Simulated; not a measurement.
# Emission and its phonon sideband

A model of a colour centre with displaced harmonic modes; the modes are chosen for illustration and stand for no material. The left panel shows one vibration and how strongly an electronic transition excites it, the right one the spectrum that follows, at 200 K, 300 K and 600 K. The transition without any vibration lies at 2.467 eV (dashed).

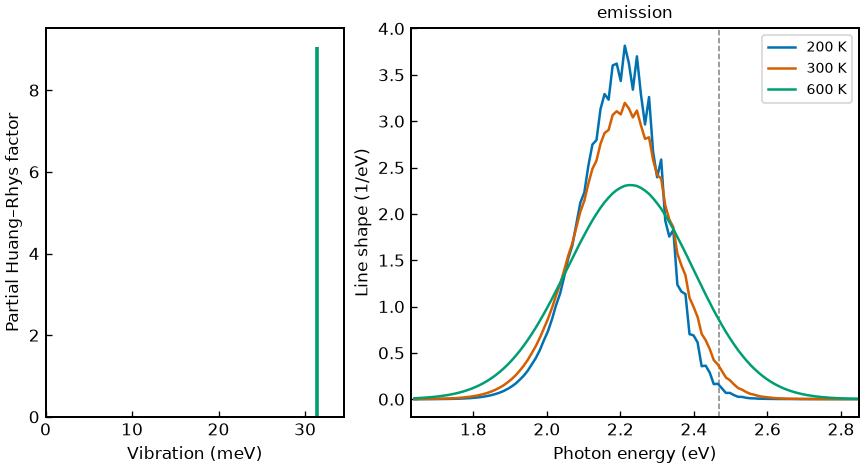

The Huang–Rhys factor is 9.07, the mean number of quanta that the transition leaves behind at low temperature, and the relaxation energy 0.28 eV. At absolute zero the zero-phonon line has a share exp(−9.07) = 0.00012 of the line shape, before the factor of the photon energy that emission and absorption add, so the spectrum is all sideband. From 200 K to 600 K the emission's width at half height goes from 231 to 396 meV.

Unless a measurement is named, the values are calculated.

Run time: 0.52 s on 1 thread of Arm Neoverse N1, shared host (sum-sidebands (post-processing)).
